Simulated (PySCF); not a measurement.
Input file:

```
{"job": {"kind": "nmr", "xc": "PBE0", "basis": "pcSseg-1"}, "charge": 0, "multiplicity": 1}
C      1.810282     0.817756    -0.355437
C      0.592123     0.056851    -0.863586
C     -0.244616    -0.577774     0.254766
N     -1.025317    -1.670124    -0.280722
C     -1.149761     0.464473     0.935631
F     -1.934347    -0.113906     1.865894
F     -0.486785     1.444611     1.562924
F     -1.983038     1.056714     0.063406
H      1.522092     1.662405     0.263931
H      2.450943     0.161950     0.229560
H      2.383634     1.193777    -1.198768
H     -0.041429     0.718397    -1.458565
H      0.915877    -0.764613    -1.504427
H      0.412642    -0.976809     1.037101
H     -1.573871    -2.124400     0.440755
H     -1.656027    -1.340363    -1.003874
```

Launched as:

```sh
OMP_NUM_THREADS=1 python probes_run.py task.json out
```

Geometry: GFN2-xTB.

Theory: PBE0/pcSseg-1, SCF density, gas phase, non-relativistic (PySCF 2.14.0).

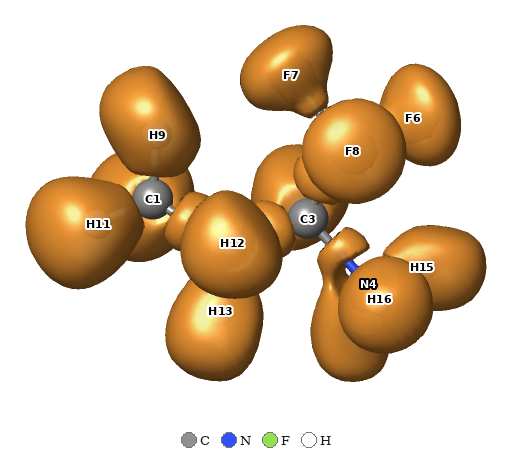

C$_{4}$H$_{8}$F$_{3}$N (SMILES CC[C@H](N)C(F)(F)F). Isosurface of the ELF at 0.75 (orange), seen across its widest extent. Only the valence region is drawn (cores and ρ < 0.01 e/Å³ removed).

Where are the electrons localised?

Answer. At this value the surface marks out three regions between bonded C–C atoms (shared pairs), six regions around hydrogen nuclei, three regions on F in which the atom's valence shell and bonds are merged and one joined region spread over several atoms (H, N), in which their bonds and any lone pairs are merged.

Values along some short contacts:
C–F (1.34 Å): the ELF peaks at about 0.85 between the atoms (a polar covalent bond). C–N (1.45 Å): the ELF peaks at about 0.95 between the atoms (localised, covalent bonding).

Time and hardware: the PBE0/pcSseg-1 NMR shielding run behind this (16 atoms in its input) took 48 s of wall time on one thread (processor not recorded).
